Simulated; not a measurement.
# Geometry relaxation of Si

- system: Si (Fd-3m, 2 atoms in the cell)
- method: DFT, r2SCAN, PAW with the program's default frozen-core files, scalar-relativistic, no spin polarisation

The structure was built on a prototype by a generator; it need not be a known phase. It belongs to a series of runs on one base structure; here: bulk cell relaxed. Figures and captions count atoms from 1; the log counts them from 0 in places.

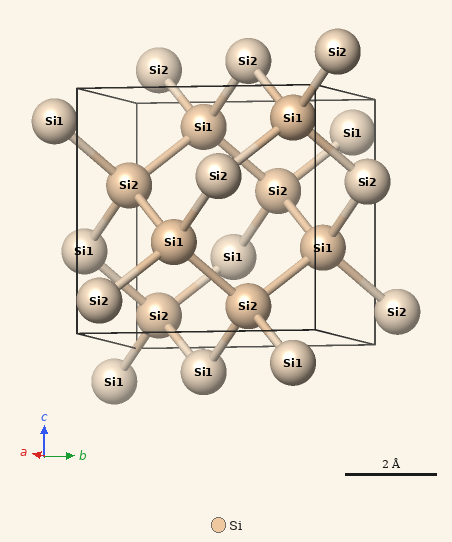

**Figure 1.** The structure as given in the input (ball-and-stick view of the cell 4 times as large as that of the calculation, set on its symmetry axes, seen at an oblique angle; neighbours outside the cell are drawn fainter; atoms are numbered from 1 in the order of the input). Near neighbours in the crystal (not all of them lie inside the picture): Si has 4 Si at 2.35 Å.

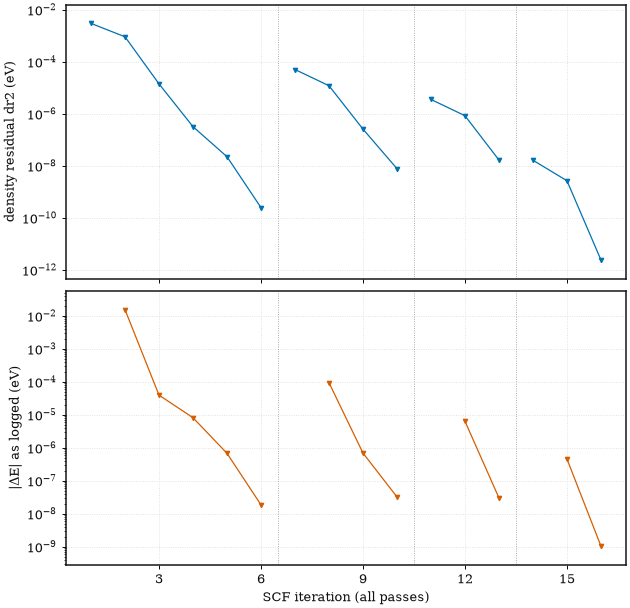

**Figure 2.** Convergence of the self-consistent field: density residual dr2 and size of the energy change against the SCF iteration. The dotted lines part the SCF passes of the relaxation: geometry steps, rejected trials and re-solves on a re-selected basis. The passes take 6, 4, 3 and 3 iterations.

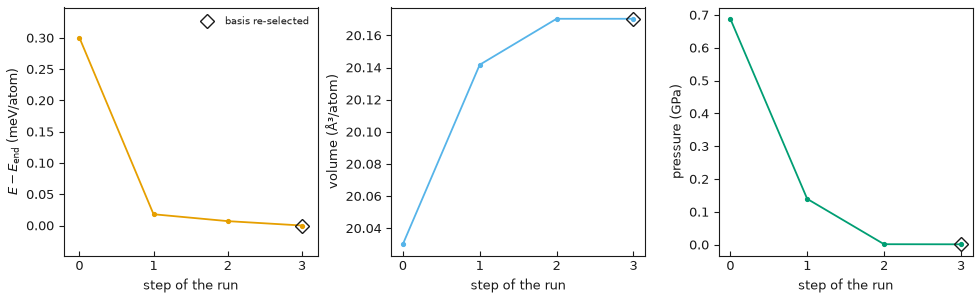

**Figure 3.** Progress of the relaxation, step by step (the first geometry is step 0 here and step 1 in the log). Over 2 geometry steps the energy falls by 0.3 meV per atom. All forces vanish by symmetry, so only the cell relaxes. Pressure: 0.69 GPa at the start and 0.00 GPa at the end. No atom moves by more than 0.005 Å relative to the cell. Cell: a = b = c 5.432 → 5.444 Å (+0.2 %). Volume +0.7 %. Among the contacts that change: Si1–Si2 2.352 → 2.357 Å. The space group stays Fd-3m (No. 227). A last SCF at the same geometry on a re-selected plane-wave basis shifts the energy by next to nothing (0.0 meV per atom). (Atoms are counted from 1 in the order of the input.)

These pictures come from the run below.

**Input file**
```yaml
crystal:
  lattice:
    - [0.0, 2.7157741474, 2.7157741474]
    - [2.7157741474, 0.0, 2.7157741474]
    - [2.7157741474, 2.7157741474, 0.0]
  atoms:
    - { symbol: Si, position: [-0.125, -0.125, -0.125] }
    - { symbol: Si, position: [0.125, 0.125, 0.125] }
kpoints:
  mp_grid: { grid: [11, 11, 11] }
scf:
  occupations: { method: fermi_dirac, width: 0.02 }
hamiltonian:
  xc: r2scan
  pseudopotentials: { kind: paw }
output:
  forces: true
  stress: true
relax:
  f_tol: 0.005
  max_steps: 40
  cell: {}
```

Launch command:
```bash
dft run input.yaml --threads 2 --pin off --max-ram 4096MiB --backend cpu --events-out ev --progress --plain --runs-dir out
```

**Output**
```
Engine: dft, x86_64-unknown-linux-gnu
Pseudopotentials: kind: paw
Pseudopotential: Si, paw, valence charge 4, recommended cutoff 500 eV (meta_gga), Si.paw
Functional definition: r2SCAN
  parameter k0 = 0.174
  parameter k1 = 0.065
  parameter a1 = 4.9479
  exchange = r2scan_x(k0 = k0, k1 = k1, a1 = a1)
  correlation = r2scan_c
Crystal: 2 atoms, lattice volume = 40.060 Å³
Basis set: ecut = 500 eV, 965 PW (Γ), exchange–correlation on 120×120×120 points (64 copies of the dense FFT grid, shifted against one another)
Bands: 8, of which v1, the nominal top of the filled ones, is band 4 counted from 1 (3 counted from 0)
Symmetry: 48 space group operations
Space group: Fd-3m (ITA 227), of the structure as read, at distance tolerance 3.4e-5 Å
k-points: 56 of 1331
Non-local potential: Si, projectors of the file, l = 0: 2, l = 1: 2, l = 2: 2
PAW form: soft (Blöchl's): semilocal exchange-correlation on the pseudo side does not see the compensation charge
PAW frozen core: Si, regenerated for the run's functional (the file was generated under x = pbe(κ = 0.804, μ = 0.2195149727645171), c = pbe(β = 0.06672455060314922))
PAW one-centre angular grid: Si, 302 points (default); XC on 160 Gauss nodes
Initial density: superposition of atomic densities (neutral atoms: chi_scale 0, normalization atom), corrected by the library's trained network
Initial wavefunctions: pseudopotential atomic-orbital guess
Functional: x = r2scan, c = r2scan; τ floored in thin density (d = 2e-4 eV/Å³)
SCF iter   1: F=—  HF=-1278.117098 eV  |F-HF|=—  |Δ(HF+E_count)|=         —  Δρ=3.14e-3  dr2=2.97e-3  dr2_τ=1.25e-2  ethr=1.77e-3  ⟨swp⟩=6.3  Hψ=4207  notcnv=0
preconditioner: auto → none  [insulator: Δε(μ)=0.753 eV  Ē_g=10.077 eV  σ=0.020 eV  W_gap=1.00  n_scr=8 (ndim 8)  ℏωp=16.6 eV  f_vac=0.000  D(μ)=0.00/eV (n_scr^D=0)  ε∞_Penn≈3.7]
SCF iter   2: F=—  HF=-1278.132573 eV  |F-HF|=—  |Δ(HF+E_count)|=   1.55e-2  Δρ=1.84e-3  dr2=9.11e-4  dr2_τ=4.78e-6  ethr=3.71e-5  ⟨swp⟩=2.1  Hψ=1351  notcnv=0
SCF iter   3: F=—  HF=-1278.132534 eV  |F-HF|=—  |Δ(HF+E_count)|=   3.95e-5  Δρ=2.38e-4  dr2=1.41e-5  dr2_τ=5.93e-7  ethr=1.14e-5  ⟨swp⟩=2.3  Hψ=600  notcnv=0
SCF iter   4: F=—  HF=-1278.132542 eV  |F-HF|=—  |Δ(HF+E_count)|=   8.15e-6  Δρ=4.68e-5  dr2=3.20e-7  dr2_τ=5.08e-9  ethr=1.76e-7  ⟨swp⟩=2.1  Hψ=673  notcnv=0
iter 5 did not close the SCF: its close was put off for the readings that it lacked (scf_convergence_deferred on its scf_iter line)
SCF iter   5: F=-1278.132542 eV  HF=-1278.132542 eV  |F-HF|=1.63e-8  |Δ(HF+E_count)|=   6.80e-7  Δρ=1.04e-5  dr2=2.24e-8  dr2_τ=2.02e-10  ethr=4.00e-9  ⟨swp⟩=2.0  Hψ=672  notcnv=0
SCF iter   6: F=-1278.132542 eV  HF=-1278.132542 eV  |F-HF|=1.49e-10  |Δ(HF+E_count)|=   1.85e-8  Δρ=1.10e-6  dr2=2.48e-10  dr2_τ=1.35e-12  ethr=2.80e-10  ⟨swp⟩=2.0  Hψ=1557  notcnv=0
SCF 1 converged in 6 iterations: F = -1278.132542 eV  dr2 = 2.48e-10
  greatest PAW one-centre occupation: 0.644 electrons in one spin orbital (limit 2), on the Si atom at site 1 (counted from 0), in its partial waves of l = 0
relax step   1: F+E_penalty+E_count = -1278.13254238 eV  Δ(F+E_penalty+E_count) = +0.000e0 eV  max|allowed force component| = 3.238e-17 eV/Å  Δτ_max = 0.0000 Å  P = +0.688 GPa  Ω = 40.060 Å³  (6 SCF iters, dr2 threshold 1.00e-7 eV, accepted)
Crystal: 2 atoms, lattice volume = 40.283 Å³
Initial density: handed on by an earlier stage of this run
Initial wavefunctions: those handed on with the density
iter 1 solved again at ethr=6.27e-7 eV; its pass at ethr=3.10e-3 eV (dr2=5.02e-5 eV) is discarded
SCF iter   1: F=—  HF=-1278.133013 eV  |F-HF|=—  |Δ(HF+E_count)|=         —  Δρ=2.94e-4  dr2=5.02e-5  dr2_τ=9.61e-6  ethr=6.27e-7  ⟨swp⟩=2.5  Hψ=3990  notcnv=0
automatic band count: iteration 1 solves 7 bands in place of 8: the levels show a gap, and the empty bands left out lie too high to hold charge; the band table lists the bands solved (type scf.n_extra_bands for more)
preconditioner: auto → none  [insulator: Δε(μ)=0.796 eV  Ē_g=9.251 eV  σ=0.020 eV  W_gap=1.00  n_scr=8 (ndim 8)  ℏωp=16.5 eV  f_vac=0.000  D(μ)=0.00/eV (n_scr^D=0)  ε∞_Penn≈4.2]
SCF iter   2: F=—  HF=-1278.133108 eV  |F-HF|=—  |Δ(HF+E_count)|=   9.44e-5  Δρ=1.52e-4  dr2=1.20e-5  dr2_τ=3.88e-8  ethr=6.27e-7  ⟨swp⟩=2.4  Hψ=618  notcnv=0
SCF iter   3: F=—  HF=-1278.133107 eV  |F-HF|=—  |Δ(HF+E_count)|=   6.91e-7  Δρ=2.09e-5  dr2=2.58e-7  dr2_τ=1.80e-9  ethr=1.50e-7  ⟨swp⟩=2.1  Hψ=614  notcnv=0
SCF iter   4: F=-1278.133107 eV  HF=-1278.133107 eV  |F-HF|=2.07e-9  |Δ(HF+E_count)|=   3.23e-8  Δρ=4.29e-6  dr2=7.78e-9  dr2_τ=9.31e-11  ethr=2.50e-9  ⟨swp⟩=4.0  Hψ=1233  notcnv=0
SCF 2 converged in 4 iterations: F = -1278.133107 eV  dr2 = 7.78e-9
  greatest PAW one-centre occupation: 0.643 electrons in one spin orbital (limit 2), on the Si atom at site 1 (counted from 0), in its partial waves of l = 0
relax step   2: F+E_penalty+E_count = -1278.13310689 eV  Δ(F+E_penalty+E_count) = -5.645e-4 eV  max|allowed force component| = 4.163e-17 eV/Å  Δτ_max = 0.0000 Å  P = +0.140 GPa  Ω = 40.283 Å³  energy of the carried Pulay correction = -1.102e-5 eV  (4 SCF iters, dr2 threshold 2.00e-7 eV, accepted)
Crystal: 2 atoms, lattice volume = 40.341 Å³
iter 1 solved again at ethr=4.45e-8 eV; its pass at ethr=3.10e-3 eV (dr2=3.56e-6 eV) is discarded
SCF iter   1: F=—  HF=-1278.133123 eV  |F-HF|=—  |Δ(HF+E_count)|=         —  Δρ=7.86e-5  dr2=3.56e-6  dr2_τ=6.26e-7  ethr=4.45e-8  ⟨swp⟩=2.5  Hψ=3980  notcnv=0
automatic band count: iteration 1 solves 7 bands in place of 8: the levels show a gap, and the empty bands left out lie too high to hold charge; the band table lists the bands solved (type scf.n_extra_bands for more)
preconditioner: auto → none  [insulator: Δε(μ)=0.799 eV  Ē_g=9.247 eV  σ=0.020 eV  W_gap=1.00  n_scr=8 (ndim 8)  ℏωp=16.5 eV  f_vac=0.000  D(μ)=0.00/eV (n_scr^D=0)  ε∞_Penn≈4.2]
SCF iter   2: F=—  HF=-1278.133129 eV  |F-HF|=—  |Δ(HF+E_count)|=   6.37e-6  Δρ=4.04e-5  dr2=8.43e-7  dr2_τ=2.75e-9  ethr=4.45e-8  ⟨swp⟩=2.4  Hψ=621  notcnv=0
SCF iter   3: F=-1278.133129 eV  HF=-1278.133129 eV  |F-HF|=3.43e-9  |Δ(HF+E_count)|=   3.01e-8  Δρ=5.37e-6  dr2=1.67e-8  dr2_τ=1.15e-10  ethr=6.09e-10  ⟨swp⟩=3.1  Hψ=1623  notcnv=0
SCF 3 converged in 3 iterations: F = -1278.133129 eV  dr2 = 1.67e-8
relax step   3: F+E_penalty+E_count = -1278.13312931 eV  Δ(F+E_penalty+E_count) = -2.242e-5 eV  max|allowed force component| = 1.850e-17 eV/Å  Δτ_max = 0.0000 Å  P = +0.002 GPa  Ω = 40.341 Å³  energy of the carried Pulay correction = -1.383e-5 eV  (3 SCF iters, dr2 threshold 4.88e-8 eV, accepted)
Initial wavefunctions: pseudopotential atomic-orbital guess (no wavefunctions were taken with the density)
iter 1 solved again at ethr=9.43e-8 eV; its pass at ethr=3.10e-3 eV (dr2=7.55e-6 eV) is discarded
SCF iter   1: F=—  HF=-1278.133142 eV  |F-HF|=—  |Δ(HF+E_count)|=         —  Δρ=5.88e-6  dr2=1.64e-8  dr2_τ=7.16e-10  ethr=9.43e-8  ⟨swp⟩=3.1  Hψ=5602  notcnv=0
preconditioner: auto → none  [insulator: Δε(μ)=0.799 eV  Ē_g=10.028 eV  σ=0.020 eV  W_gap=1.00  n_scr=8 (ndim 8)  ℏωp=16.5 eV  f_vac=0.000  D(μ)=0.00/eV (n_scr^D=0)  ε∞_Penn≈3.7]
SCF iter   2: F=—  HF=-1278.133143 eV  |F-HF|=—  |Δ(HF+E_count)|=   4.58e-7  Δρ=2.62e-6  dr2=2.67e-9  dr2_τ=2.92e-11  ethr=2.05e-10  ⟨swp⟩=2.5  Hψ=671  notcnv=0
SCF iter   3: F=-1278.133143 eV  HF=-1278.133143 eV  |F-HF|=3.09e-11  |Δ(HF+E_count)|=   1.04e-9  Δρ=1.91e-7  dr2=2.42e-12  dr2_τ=4.60e-13  ethr=1.00e-12  ⟨swp⟩=4.9  Hψ=2102  notcnv=0
SCF 4 converged in 3 iterations: F = -1278.133143 eV  dr2 = 2.42e-12
relax step   4: F+E_penalty+E_count = -1278.13314276 eV  Δ(F+E_penalty+E_count) = -1.345e-5 eV  max|allowed force component| = 3.701e-17 eV/Å  Δτ_max = 0.0000 Å  P = +0.001 GPa  Ω = 40.341 Å³  stress off target by 1.23e-3 GPa  SCF on the basis re-selected at this cell (its energy is not comparable with the rows above)  (3 SCF iters)
basis re-selected at this cell: Δ(F+E_penalty+E_count) = -1.345e-5 eV, ΔP = -0.000 GPa vs the last step (what re-selecting the basis moved, of the pressure what is left beyond the Pulay correction that the steps carried, after the strain that the cell walked since its last selection, with what the two solves' SCF thresholds leave and, on support functions, any second-order correction that the steps lacked; it is no measure of the basis error at this ecutwfc). This SCF's stress stands 1.23e-3 GPa from its target on what of the cell is left free (relax.cell.stress_tol is 5.00e-2 GPa) and its largest allowed force component is 3.70e-17 eV/Å (relax.f_tol is 5.00e-3 eV/Å): within both
SCF converged after 3 iterations
Free energy (F): -1278.133143 eV
Harris-Foulkes:  -1278.133143 eV  (|F-HF|=3.09e-11)
Internal energy: -1278.133143 eV  (E = F + TS)
E sigma→0 (E₀):  -1278.133143 eV
Fermi energy:    6.467121 eV
--- Per-component energies (eV) ---
  E_band       = 6.416092
  E_kinetic    = 80.803406
  E_local      = -53.780709  (includes V_loc(G=0)·N_el)
  E_nonlocal   = 49.997925
  E_hartree    = 14.986119
  E_xc         = -103.009662
  E_vxc        = -99.484248  (∫ρ·V_xc dr)
  E_paw        = -1039.012436  (= ΣΔE_a)
  E_vpaw       = -4.984858  (= ΣTr[D̂ρ^β])
  E_aug_tail   = 0.000009  (compensation charges beyond the density's cutoff)
  E_vtau       = 3.892322  (kinetic-family band-sum trace: ∫τ·v_τ [+ j·A + Jᵃ·Aᵃ] dr)
  E_ewald      = -227.964929
  E_core_change = -0.152866  (= ΣΔE_core)
  E_smearing   = -0.000000  (= −TS)
  E_closure    = -0.000000  (closes the sum)
  Σ components = -1278.133143   (vs F -1278.133143, Δ=0.00e0)
--- Forces (eV/Å), atoms counted from 1 ---
  atom   1  Si     0.00000000     0.00000000    -0.00000000
  atom   2  Si    -0.00000000     0.00000000     0.00000000
  max |Σ_I F_I| component: 3.70e-17 eV/Å
--- Stress (GPa, compression-positive) ---
        0.001231      -0.000000      -0.000000
        0.000000       0.001231      -0.000000
       -0.000000      -0.000000       0.001231
  P = ⅓ Tr σ = 0.0012 GPa (0.012 kbar)
--- Relaxed structure (3 steps of the walk, 3 accepted, 1 SCFs on fresh bases) ---
  F+E_penalty+E_count = -1278.13314276 eV   max|allowed force component| = 3.701e-17 eV/Å   (the final SCF, on the basis selected at the relaxed cell)
  cell:  # Å, volume = 40.3407 Å³
    - [-1.0190744065791177e-34, 2.722102293092062, 2.722102293092062]
    - [2.722102293092062, -1.1464587074015077e-33, 2.722102293092062]
    - [2.722102293092062, 2.722102293092062, -9.935975464146399e-34]
  atoms:
    - { symbol: Si, position: [-0.125, -0.125, -0.125] }
    - { symbol: Si, position: [0.125, 0.125, 0.125] }
```

**Trajectory as extended XYZ (Å, eV, eV/Å), 4 frames, from step=1 to step=4**
```
2
Lattice="0.0000 2.7158 2.7158 2.7158 0.0000 2.7158 2.7158 2.7158 0.0000" Properties=species:S:1:pos:R:3:forces:R:3 step=1 energy=-1278.13254 pressure_GPa=0.69
Si   -0.6789   -0.6789   -0.6789    0.0000   0.0000   0.0000
Si    0.6789    0.6789    0.6789    0.0000   0.0000   0.0000
2
Lattice="0.0000 2.7208 2.7208 2.7208 0.0000 2.7208 2.7208 2.7208 0.0000" Properties=species:S:1:pos:R:3:forces:R:3 step=2 energy=-1278.13311 pressure_GPa=0.14
Si   -0.6802   -0.6802   -0.6802    0.0000   0.0000   0.0000
Si    0.6802    0.6802    0.6802    0.0000   0.0000   0.0000
2
Lattice="0.0000 2.7221 2.7221 2.7221 0.0000 2.7221 2.7221 2.7221 0.0000" Properties=species:S:1:pos:R:3:forces:R:3 step=3 energy=-1278.13313 pressure_GPa=0.00
Si   -0.6805   -0.6805   -0.6805    0.0000   0.0000   0.0000
Si    0.6805    0.6805    0.6805    0.0000   0.0000   0.0000
2
Lattice="0.0000 2.7221 2.7221 2.7221 0.0000 2.7221 2.7221 2.7221 0.0000" Properties=species:S:1:pos:R:3:forces:R:3 step=4 energy=-1278.13314 pressure_GPa=0.00
Si   -0.6805   -0.6805   -0.6805    0.0000   0.0000   0.0000
Si    0.6805    0.6805    0.6805    0.0000   0.0000   0.0000
```

**Summary**

```json
{"quantity": "outcome", "value": "converged"}
{"quantity": "space group (tolerance 0.01 Å)", "value": "Fd-3m (227)"}
{"quantity": "electrons treated", "value": "8"}
{"quantity": "free energy", "value": "−1278.1331 eV"}
{"quantity": "Fermi energy", "value": "6.467 eV"}
{"quantity": "pressure", "value": "0.00 GPa"}
{"quantity": "final volume", "value": "40.34 Å³"}
{"quantity": "largest force (length of the vector) at the end", "value": "under 0.001 eV/Å"}
{"quantity": "final cell", "value": "a = 3.850 Å, b = 3.850 Å, c = 3.850 Å, α = 60.00°, β = 60.00°, γ = 60.00°"}
{"quantity": "hardware", "value": "2 threads of Intel Xeon (Granite Rapids), 64 GiB of memory available, shared host"}
{"quantity": "wall time", "value": "2.9 s (CPU time 5 s)"}
{"quantity": "peak memory", "value": "0.5 GiB"}
```
